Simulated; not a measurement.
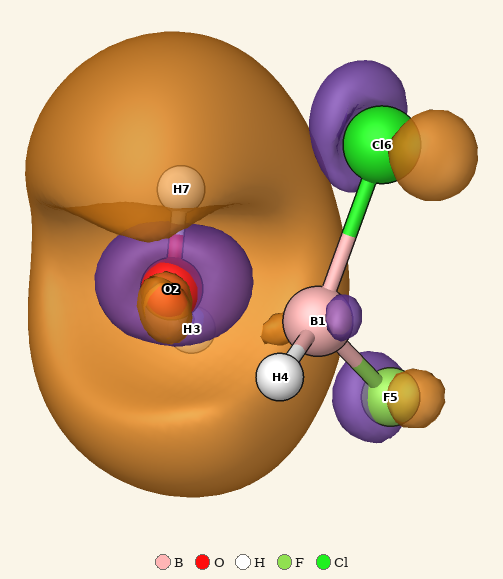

Figure 1: BClFH···H$_{2}$O. The LUMO at ±0.1 Å⁻³ᐟ² (orange and purple are the two phases), seen at an oblique angle.

These are results of RKS PBE-D4/def2-SVP, not measurements.

```xyz
7

B     0.0299    0.3902    0.0193
O     0.0251   -0.0167    1.6902
H    -0.8762   -0.3860    1.8235
H     1.0137   -0.1555   -0.4374
F    -1.1983   -0.0726   -0.3698
Cl    0.1325    2.2375    0.1476
H     0.0009    0.8878    2.0860
```

> Describe this orbital and give its energy.

Its weight (Hirshfeld) is mainly on H3 (about 35 %), H7 (about 25 %), O2 (about 25 %) and B1 (about 5 %). Its energy is −0.62 eV.

The PBE-D4/def2-SVP relaxation behind this (7 atoms in its input) took 22 s (wall time) on one thread of Arm Neoverse V1, with a peak memory of 0.15 GiB. The host was shared with other jobs. The program was a development build.
